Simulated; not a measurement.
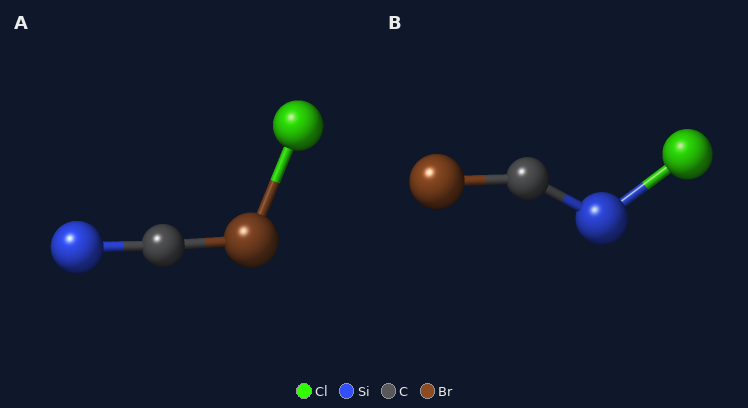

2 stationary structures of one formula. Geometries: PBE0-D4/def2-TZVP. Electronic energies: RHF-CCSD(T) (frozen core)/def2-TZVPP, without zero-point energy. No frequency run is at hand to confirm each as a minimum.

> Which is lowest in energy, and by how much?

B is lowest (Cs); A lies 236.1 kJ/mol above it (Cs).

Give E(B) − E(A) in kJ/mol at these levels too: B3LYP-D4/def2-TZVPP; PBE0-D4/def2-TZVP; PBE-D4/def2-TZVPP; PBE0-D4/def2-TZVPP; r2SCAN-D4/def2-TZVPP; ωB97M-V/def2-TZVPP; RHF-CCSD(T) (frozen core)/def2-TZVPP.

```json
{"level": "B3LYP-D4/def2-TZVPP", "E(B) − E(A) (kJ/mol)": "−211.5"}
{"level": "PBE0-D4/def2-TZVP", "E(B) − E(A) (kJ/mol)": "−222.8"}
{"level": "PBE-D4/def2-TZVPP", "E(B) − E(A) (kJ/mol)": "−199.9"}
{"level": "PBE0-D4/def2-TZVPP", "E(B) − E(A) (kJ/mol)": "−222.9"}
{"level": "r2SCAN-D4/def2-TZVPP", "E(B) − E(A) (kJ/mol)": "−220.2"}
{"level": "ωB97M-V/def2-TZVPP", "E(B) − E(A) (kJ/mol)": "−238.3"}
{"level": "RHF-CCSD(T) (frozen core)/def2-TZVPP", "E(B) − E(A) (kJ/mol)": "−236.1"}
```

Cost: 14 timed runs behind this (inputs of 4 atoms) took 2.5 to 70 s of wall time each (median 9.3 s), on 2 threads of Arm Neoverse V1. The hosts were shared with other jobs. The program was a development build.
